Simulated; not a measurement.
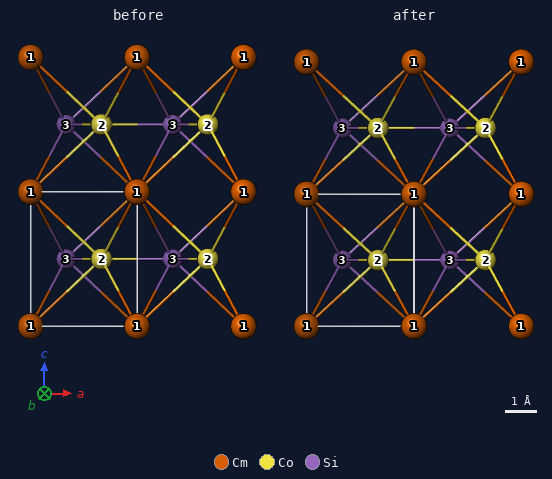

The structure of crystalline CmCoSi (built on the BaPtSb type) (coarse preliminary run) before (left) and after (right) a relaxation, at one scale.

Style: ball-and-stick. Shown: the cell of the calculation, repeated 2 × 1 × 2 with one cell outlined, along the b axis.

Case: volume 19.717 Å^3/atom.

These are results of an electronic-structure code, DFT PBEsol, scalar-relativistic, plane waves, PAW, not measurements. Set-up: plane-wave cutoff 420 eV; k-point mesh 6 × 6 × 4; occupations gaussian; smearing width 0.05 eV; collinear spin; cell relaxed at fixed volume; force threshold 0.04 eV/Å; at most 40 steps.

### Describe what moved and what it gained.

After 2 accepted moves (3 points after the start) the energy has fallen by 1.9 meV per atom. All forces vanish by symmetry, so only the cell relaxes. Pressure: −8.78 GPa at the start and −9.48 GPa at the end. At 1 point the geometry stayed and the basis and grid were re-selected for the new cell (energy shift of less than 0.05 meV per atom at most each time). The atoms keep their places relative to the cell (all moves are under 0.005 Å). The drawn cell changes at constant volume: a = b 3.967 → 4.002 Å (+0.9 %), c 4.340 → 4.265 Å (−1.7 %). Some distances before and after: Co2–Si3 2.291 → 2.311 Å, Cm1–Co2 3.155 → 3.144 Å, Cm1–Si3 3.155 → 3.144 Å. The space group stays P-6m2 (No. 187). The run may lie on a higher electronic state than the lowest, so the end point isn't shown to be the ground-state structure. The run took about 90 core-seconds on a shared host.
